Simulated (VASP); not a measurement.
# ZrC(111), strained in VASP, part 2 of 3

Aim: model ZrC(111), strained by a slab and find how far its highest filled level lies below the vacuum.

VASP 6.6.1; PBEsol; plane waves and PAW (Zr_sv, C).

So far. Step 2 (Relaxing the slab): The run ended after 10 ionic steps, 0.555 eV below its first step, once the forces on the free atoms met EDIFFG = -0.03.

### Step 3. Vacuum level and density of states

A static run writes the electrostatic potential without exchange and correlation (LVHAR), which is flat in the vacuum and gives the level to count from. The dipole correction cancels the field that unlike faces would set up across the vacuum.

The input, INCAR:

```
SYSTEM = Zr4C3
PREC = Normal
ENCUT = 400
EDIFF = 1E-06
NELM = 120
ISMEAR = -1
SIGMA = 0.1
LREAL = .FALSE.
ALGO = Fast
GGA = PS
NBANDS = 48
LASPH = .TRUE.
LORBIT = 11
LWAVE = .FALSE.
LCHARG = .TRUE.
IDIPOL = 3
LDIPOL = .TRUE.
DIPOL = 0.5 0.5 0.5
LVHAR = .TRUE.
LVACPOTAV = .TRUE.
LELF = .TRUE.
NEDOS = 1500
```

The input, POSCAR:

```
Zr4C3
1.0
    3.2668333300      0.0000000000      0.0000000000
   -1.6334166600      2.8291606500      0.0000000000
    0.0000000000      0.0000000000     26.2532156102
Zr C
4 3
Direct
    0.6666666700      0.3333333300      0.3506395498
    0.3333333300      0.6666666700      0.4502744587
    0.0000000000      0.0000000000      0.5497255413
    0.6666666700      0.3333333300      0.6493604502
    0.0000000000      0.0000000000      0.3936362396
    0.6666666700      0.3333333300      0.5000000000
    0.3333333300      0.6666666700      0.6063637604
```

The input, KPOINTS:

```
Automatic mesh
0
Gamma
12 12 1
0 0 0
```

The projector-augmented-wave data sets are Zr_sv and C (PBE family, release 64).

Command:

```bash
mpirun -np 2 vasp_std
```

What it wrote:

```text
[banner, memory and clock lines left out]
running    2 mpi-ranks, on    1 nodes
 distrk:  each k-point on    2 cores,    1 groups
 distr:  one band on    1 cores,    2 groups

 POSCAR found type information on POSCAR ZrC
 POSCAR found :  2 types and       7 ions
 [... a notice as in an earlier step ...]

 LDA part: xc-table for (Slater+PW92), standard interpolation
 POSCAR, INCAR and KPOINTS ok, starting setup
 FFT: planning ... GRIDC
 FFT: planning ... GRID_SOFT
 FFT: planning ... GRID
 WAVECAR not read
 entering main loop
       N       E                     dE             d eps       ncg     rms          rms(c)
DAV:   1     0.471510013501E+03    0.47151E+03   -0.27442E+04  2136   0.929E+02
DAV:   2    -0.344179791076E+02   -0.50593E+03   -0.48613E+03  2240   0.313E+02
DAV:   3    -0.805261042919E+02   -0.46108E+02   -0.45424E+02  2792   0.701E+01
DAV:   4    -0.851059021691E+02   -0.45798E+01   -0.45601E+01  3032   0.216E+01
DAV:   5    -0.853644883834E+02   -0.25859E+00   -0.25855E+00  2672   0.422E+00    0.441E+01
RMM:   6    -0.749117370122E+02    0.10453E+02   -0.42799E+01  2392   0.177E+01    0.165E+01
RMM:   7    -0.806730395742E+02   -0.57613E+01   -0.12510E+01  2335   0.106E+01    0.148E+01
RMM:   8    -0.693286256404E+02    0.11344E+02   -0.26534E+00  2385   0.581E+00    0.732E+00
RMM:   9    -0.691700235308E+02    0.15860E+00   -0.20157E+00  2930   0.386E+00    0.191E+00
RMM:  10    -0.691842958820E+02   -0.14272E-01   -0.45192E-01  3224   0.197E+00    0.109E+00
RMM:  11    -0.691970072776E+02   -0.12711E-01   -0.15485E-01  3211   0.127E+00    0.330E-01
RMM:  12    -0.692034432411E+02   -0.64360E-02   -0.79299E-02  3340   0.755E-01    0.329E-01
RMM:  13    -0.692063990549E+02   -0.29558E-02   -0.29256E-02  3400   0.498E-01    0.138E-01
RMM:  14    -0.692081791937E+02   -0.17801E-02   -0.15240E-02  3445   0.324E-01    0.852E-02
RMM:  15    -0.692088410069E+02   -0.66181E-03   -0.56103E-03  3487   0.201E-01    0.664E-02
RMM:  16    -0.692092079955E+02   -0.36699E-03   -0.27932E-03  3496   0.145E-01    0.420E-02
RMM:  17    -0.692094245377E+02   -0.21654E-03   -0.13161E-03  3481   0.105E-01    0.876E-03
RMM:  18    -0.692095422934E+02   -0.11776E-03   -0.78653E-04  3408   0.737E-02    0.111E-02
RMM:  19    -0.692096262246E+02   -0.83931E-04   -0.40867E-04  3332   0.553E-02    0.789E-03
WARNING in EDDRMM: call to ZHEGV failed, returncode =   6  3      9
RMM:  20    -0.692096651072E+02   -0.38883E-04   -0.25561E-04  3196   0.419E-02    0.625E-03
WARNING in EDDRMM: call to ZHEGV failed, returncode =   8  4      8
RMM:  21    -0.692096907549E+02   -0.25648E-04   -0.14957E-04  3125   0.322E-02    0.443E-03
WARNING in EDDRMM: call to ZHEGV failed, returncode =   8  4     19
RMM:  22    -0.692097024998E+02   -0.11745E-04   -0.10466E-04  2983   0.251E-02    0.462E-03
RMM:  23    -0.692097074964E+02   -0.49967E-05   -0.50341E-05  2808   0.199E-02    0.567E-03
RMM:  24    -0.692097110084E+02   -0.35120E-05   -0.38486E-05  2603   0.163E-02    0.624E-03
RMM:  25    -0.692097111496E+02   -0.14113E-06   -0.71208E-06  2495   0.140E-02
|                                                                             |
|           W    W    AA    RRRRR   N    N  II  N    N   GGGG   !!!           |
|           W    W   A  A   R    R  NN   N  II  NN   N  G    G  !!!           |
|           W    W  A    A  R    R  N N  N  II  N N  N  G       !!!           |
|           W WW W  AAAAAA  RRRRR   N  N N  II  N  N N  G  GGG   !            |
|           WW  WW  A    A  R   R   N   NN  II  N   NN  G    G                |
|           W    W  A    A  R    R  N    N  II  N    N   GGGG   !!!           |
|                                                                             |
|     Did not find any points to average over, which means that no vacuum     |
|     field-free region was found. Please increase the size of  your cell     |
|     in the dimension of the dipole correction to obtain accurate            |
|     workfunction values.                                                    |
|                                                                             |

   1 F= -.69209711E+02 E0= -.69129102E+02  d E =-.161218E+00
```

It took 58 s on 2 MPI ranks of Intel Xeon Platinum 8488C (Sapphire Rapids), shared host; peak memory 0.37 GiB.

Parts of OUTCAR (step 3):

```text
 Found     19 irreducible k-points:

   k-points           NKPTS =     19   k-points in BZ     NKDIM =     19   number of bands    NBANDS=     48

   NELECT =      60.0000    total number of electrons

 dipolmoment           0.000000      0.000000     -0.000000 electrons x Angstroem

 E-fermi :   1.5193

 k-point     1 :       0.0000    0.0000    0.0000
  band No.  band energies     occupation
    ...
     26      -0.8505      2.00000
     27       0.0783      2.00000
     28       0.0785      2.00000
     29       0.9120      1.99540
     30       1.0170      1.98693
     31       2.1363      0.00418
     32       2.3429      0.00053
     33       2.3430      0.00053
     34       3.2659      0.00000
     35       3.2659      0.00000
    ...

 k-point     2 :       0.0833   -0.0000    0.0000
  band No.  band energies     occupation
    ...
     26      -0.7008      2.00000
     27      -0.2968      2.00000
     28       0.0467      2.00000
     29       0.9767      1.99124
     30       1.0828      1.97490
     31       2.0038      0.01562
     32       2.2525      0.00131
     33       2.4756      0.00014
     34       2.9738      0.00000
     35       3.1848      0.00000
    ...

  Total        3.0859177      3.0859177     -0.5412200      0.0000000      0.0000000      0.0000000
  in kB       20.3764176     20.3764176     -3.5736937      0.0000000      0.0000000      0.0000000
  external PRESSURE =      12.3930472 kB  Pullay stress =       0.0000000 kB

 POSITION                                       TOTAL-FORCE (eV/Angst)
 -----------------------------------------------------------------------------------
      1.63342      0.94305      9.20542        -0.000000     -0.000000     -0.000812
     -0.00000      1.88611     11.82115        -0.000000      0.000000      0.004455
      0.00000      0.00000     14.43206         0.000000     -0.000000     -0.004455
      1.63342      0.94305     17.04780        -0.000000      0.000000      0.000812
      0.00000      0.00000     10.33422         0.000000     -0.000000      0.008572
      1.63342      0.94305     13.12661         0.000000      0.000000     -0.000000
     -0.00000      1.88611     15.91900        -0.000000      0.000000     -0.008572
 -----------------------------------------------------------------------------------
    total drift:                               -0.000029      0.000017     -0.000005

  FREE ENERGIE OF THE ION-ELECTRON SYSTEM (eV)
  ---------------------------------------------------
  free  energy   TOTEN  =       -69.2097111496 eV

  energy  without entropy=      -69.0484935331  energy(sigma->0) =      -69.12910234

 vacuum level on the upper side and lower side of the slab         5.981         5.981

 total charge
# of ion       s       p       d       tot
------------------------------------------
    1        2.212   5.991   1.759   9.962
    2        2.181   6.045   1.703   9.929
    3        2.181   6.045   1.703   9.929
    4        2.212   5.991   1.759   9.962
    5        0.889   1.504   0.000   2.394
    6        0.887   1.507   0.000   2.394
    7        0.889   1.504   0.000   2.394
--------------------------------------------------
tot         11.450  28.589   6.925  46.965

[... 7 parts as in an earlier step ...]

[... 6 further parts left out ...]
```

Numbers from this step:

- electronic cycles: 25
- free energy (TOTEN): -69.2097 eV
- energy at zero smearing: -69.1291 eV
- Fermi energy: 1.519 eV
- DOS at the Fermi level: 4.908 states/eV/cell
- dipole moment: 0, 0, 0 e·Å
- vacuum levels: 5.995, 5.995 eV
- work functions of the upper and lower face: 4.475, 4.475 eV

The density of states has structure finer than the step of the table below, so its rows give means over 1 eV, whole bins alone (the curve runs from -12.0 to 7.92 eV). Peaks (eV: height): total -2.8: 11.1, -0.2: 5.17, 2.7: 5.89, 4.2: 7.91; Zr s -10.1: 0.180, -4.2: 0.349, -3.4: 0.234, 6.5: 0.212; Zr p -9.8: 0.239, -4.2: 0.119, -2.7: 0.474, 0.2: 0.180; Zr d -2.9: 3.19, 2.7: 3.33, 4.2: 5.14, 5.8: 2.42; C s -9.9: 2.19.

Means over bins of 0.084 eV. Density of states against energy, zero at the Fermi level; means over each step; values in states/eV/cell:

| energy (eV) | total | Zr s | Zr p | Zr d | C s | C p |
| --- | --- | --- | --- | --- | --- | --- |
| -11 | 0.519 | 0.0546 | 0.0175 | 0.0129 | 0.196 | 8.9e-4 |
| -10 | 4.02 | 0.135 | 0.184 | 0.394 | 1.70 | 0.00584 |
| -9 | 1.44 | 0.0324 | 0.0904 | 0.113 | 0.632 | 0.00374 |
| -8 | 0.00185 | 5.9e-6 | 1.0e-4 | 8.6e-5 | 8.2e-4 | 0 |
| -7 | 0 | 0 | 0 | 0 | 0 | 0 |
| -6 | 0.0830 | 0.0102 | 5.7e-4 | 0.0153 | 1.5e-4 | 0.0148 |
| -5 | 1.67 | 0.165 | 0.0290 | 0.337 | 0.0104 | 0.327 |
| -4 | 3.36 | 0.241 | 0.0894 | 0.726 | 0.0274 | 0.721 |
| -3 | 9.18 | 0.135 | 0.347 | 2.60 | 0.0217 | 2.29 |
| -2 | 3.57 | 0.0176 | 0.125 | 1.13 | 0.0117 | 0.817 |
| -1 | 1.77 | 0.0179 | 0.0349 | 0.699 | 0.00557 | 0.224 |
| 0 | 4.77 | 0.0562 | 0.158 | 1.90 | 0.00988 | 0.161 |
| 1 | 2.84 | 0.00974 | 0.0495 | 1.42 | 0.00376 | 0.206 |
| 2 | 4.10 | 0.0207 | 0.0557 | 2.20 | 0.0120 | 0.295 |
| 3 | 4.67 | 0.0374 | 0.0453 | 2.81 | 0.0209 | 0.320 |
| 4 | 6.36 | 0.0512 | 0.0417 | 4.18 | 0.0374 | 0.454 |
| 5 | 6.25 | 0.0973 | 0.0342 | 3.94 | 0.0466 | 0.516 |
| 6 | 3.66 | 0.120 | 0.0424 | 1.97 | 0.0794 | 0.265 |
| 7 | 3.09 | 0.125 | 0.0670 | 1.50 | 0.155 | 0.281 |

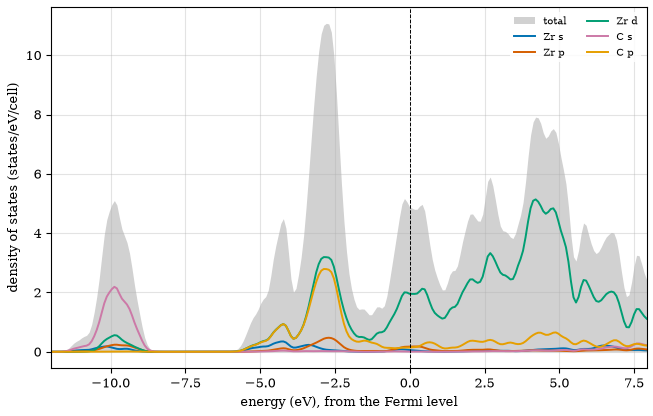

Density of states against energy.

The planar average of the electrostatic potential oscillates, so the rows of the table below give means over windows of 2 Å about each position, cut where the curve ends. Its maxima inside the range that stand out by 2 % of the span (Å: eV): 10.9: -4.49, 13.1: -5.93, 15.4: -4.49. Its minima: 9.2: -17.7, 11.8: -17.4, 14.5: -17.4, 17.0: -17.7.

Zero at the Fermi level. Table of planar average of the electrostatic potential by height; means over each step:

| height (Å) | planar average of the electrostatic potential (eV) |
| --- | --- |
| 0 | 4.48 |
| 2 | 4.48 |
| 4 | 4.47 |
| 6 | 4.32 |
| 8 | -2.76 |
| 10 | -10.6 |
| 12 | -11.7 |
| 14 | -11.5 |
| 16 | -9.42 |
| 18 | -5.42 |
| 20 | 4.21 |
| 22 | 4.47 |
| 24 | 4.48 |
| 26 | 4.48 |

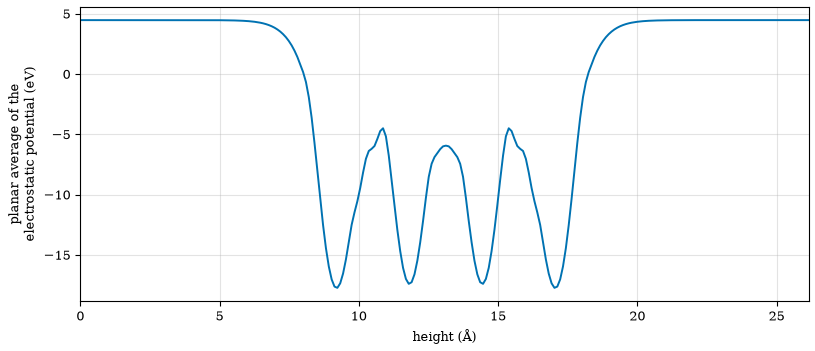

Planar average of the electrostatic potential against height.

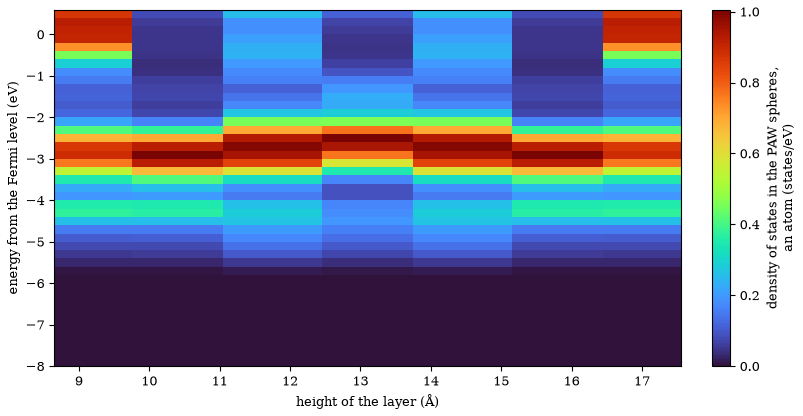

Density of states in the PAW spheres, an atom over height of the layer and energy from the Fermi level.

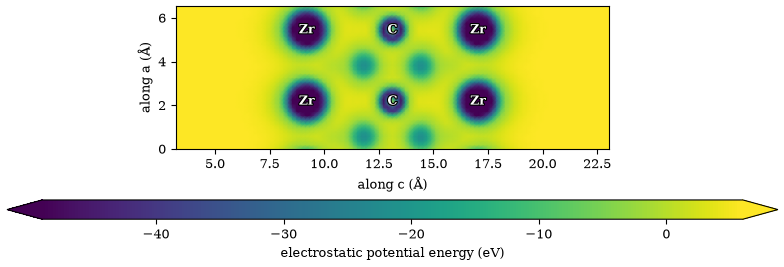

Electrostatic potential energy in the ca plane at fractional y = 0.333, with atoms of Zr and C within 0.2 Å of it. With pseudopotentials it is smooth inside the atoms' cores, unlike the true potential. The far vacuum is left out of the map.

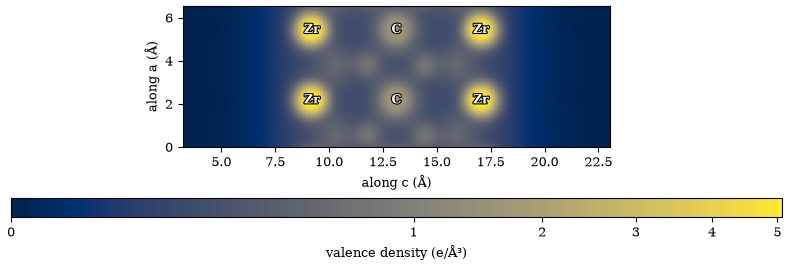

Valence density in the ca plane at fractional y = 0.333, with atoms of Zr and C within 0.2 Å of it. It is the smooth field of the valence electrons, not physical close to the nuclei. The colour scale is stretched toward low values. The far vacuum is left out of the map.

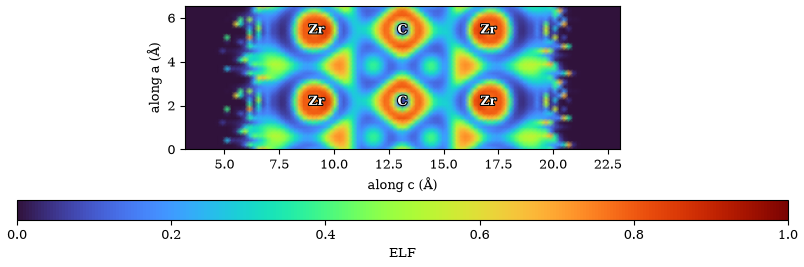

ELF in the ca plane at fractional y = 0.333, with atoms of Zr and C within 0.2 Å of it. It is the smooth field of the valence electrons, not physical close to the nuclei. The far vacuum is left out of the map.

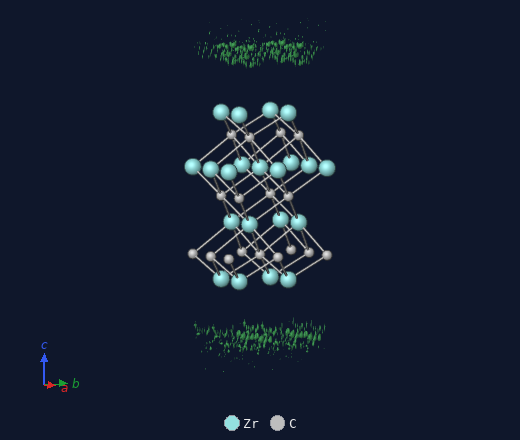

Surface of ELF = 0.85. 2×2×1 cells are drawn.

The map of layer states is cut here 0.5 eV above the Fermi level, so it leaves out the states above that.

The vacuum level lies 4.48 eV above the Fermi level at the upper face; both faces agree, as the slab has next to no dipole.

The program found no field-free point at its default tolerance, and its printed vacuum level lies off the flat part of the planar average, by -0.01 eV at the upper face; the levels here are read from the flat part.

On this mesh the fine structure of the density of states is sampling noise, and high empty states may be cut by the number of bands.

(Part 2 of 3 ends here.)

[Lines on the potential files, build, host, timing and source positions are cut from VASP's logs without a mark.]

[Logs are printed without paths, hosts, clocks, repeated set-up lines and the standing remarks that a program may print on its own settings, such as how far it seeks lower states.]

[Hosts, paths, dates, database ids (printed as entryN), source tags and the programs' standing remarks are cut or masked in the printed files.]

[Runs that stopped without an error message from VASP are left out.]

[In band tables of VASP the shares of atoms and orbitals are scaled to a sum of 1 inside the atoms' spheres.]
